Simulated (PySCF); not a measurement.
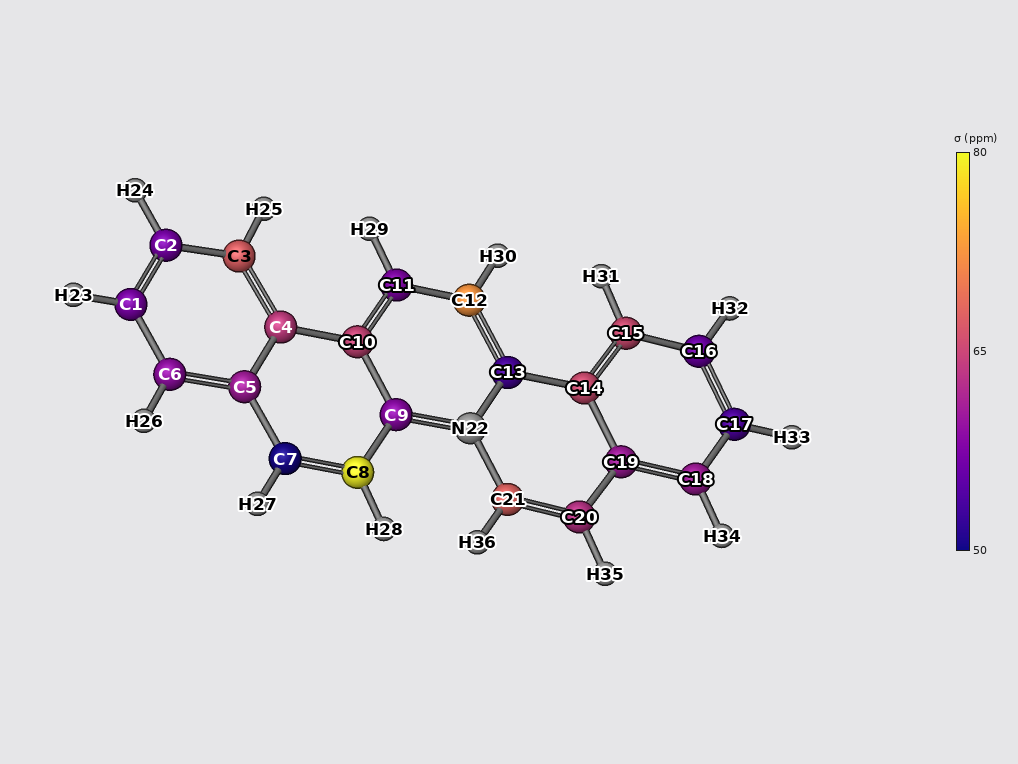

Atoms are coloured by their isotropic NMR shieldings (C only, the others grey). State: charge +1, singlet. Computed geometry: GFN2-xTB optimisation. No frequency run is at hand to confirm it as a minimum. Level of theory: GIAO KT3/pcSseg-1 NMR shielding, non-relativistic, gas phase (PySCF 2.14.0).

Give the isotropic NMR shieldings of the C atoms atom by atom.

| atom | σ (ppm) |
| --- | --- |
| C1 | 57.3 |
| C2 | 57.1 |
| C3 | 67.6 |
| C4 | 64.0 |
| C5 | 60.6 |
| C6 | 59.1 |
| C7 | 50.4 |
| C8 | 79.5 |
| C9 | 58.5 |
| C10 | 64.9 |
| C11 | 57.8 |
| C12 | 72.6 |
| C13 | 53.6 |
| C14 | 65.8 |
| C15 | 65.7 |
| C16 | 56.3 |
| C17 | 54.0 |
| C18 | 60.6 |
| C19 | 60.5 |
| C20 | 63.1 |
| C21 | 68.0 |

Cost: the KT3/pcSseg-1 NMR shielding run behind this (36 atoms in its input) needed 45 s of wall time on one thread of AMD EPYC 7B13, with a peak memory of 0.67 GiB. The host was shared with other jobs.
